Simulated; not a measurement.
# Relaxation around Te on the P site in InP

Te on the P site in InP, a crystal with space group F4̄3m: neutral, in a supercell of 54 atoms whose total spin moment was set to 1 μB. The atoms were relaxed with r²SCAN.

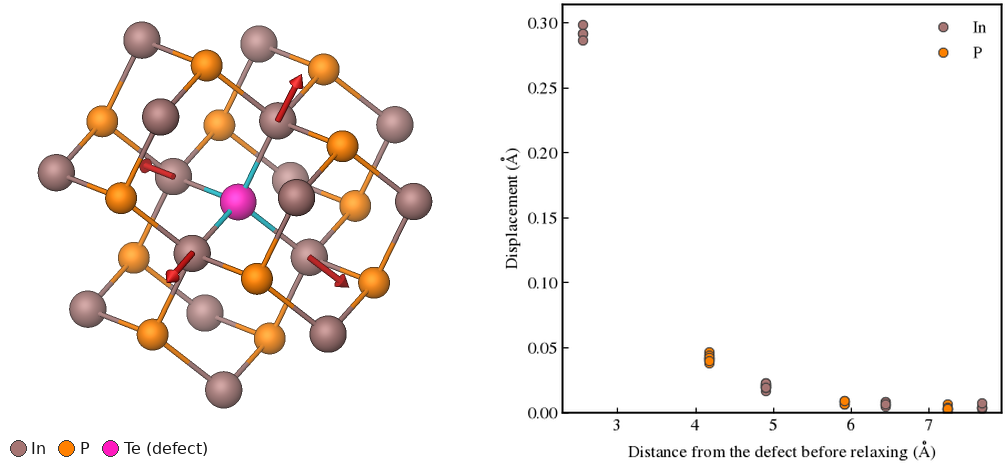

Left: the surroundings of the defect before relaxing, with arrows 5 times as long as the displacements. Right: how far each other atom moves.

The nearest neighbours of the Te atom are four In. Their distance from it grows from 2.56 to 2.85 Å on average. The largest displacement of another atom is 0.30 Å; beyond 6.3 Å, half the shortest distance between a defect and its periodic image, no atom moves by more than 0.01 Å.

Measured cost: 20 min on 4 threads of Arm Neoverse V2, shared host (relaxation of atoms, r2SCAN, spin-polarised, In27TeP26, 54 atoms, k-mesh 2×2×2, cutoff 500 eV).
